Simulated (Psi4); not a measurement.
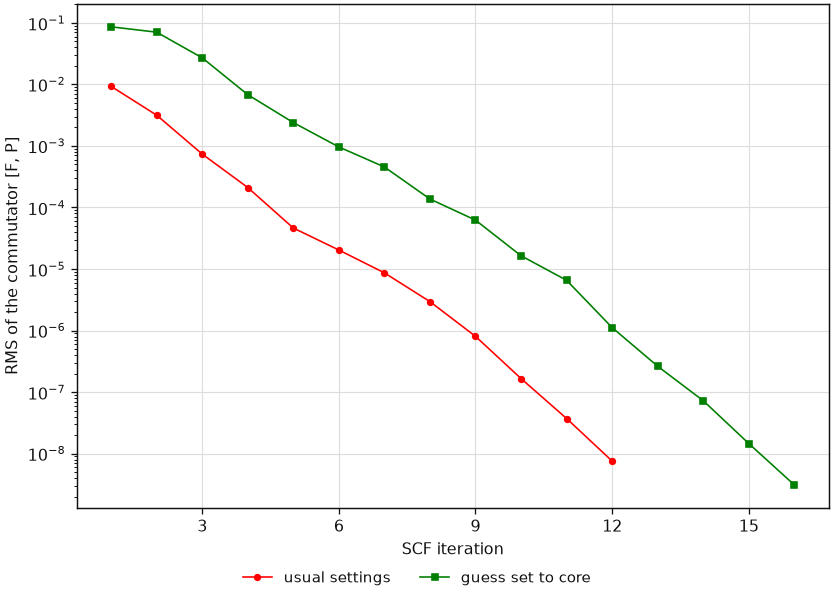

Two SCF runs that differ in one setting.
The run: CHBrF (SMILES F[CH-]Br) (charge −1), by RHF ACPF, aug-pcseg-0 (Psi4).

### How did each SCF end?

“usual settings” converged in 12 iterations. “guess set to core” converged in 16 iterations. A core-Hamiltonian guess ignores the electrons' repulsion and starts much further from the solution. Both end at the same energy within 1 meV.
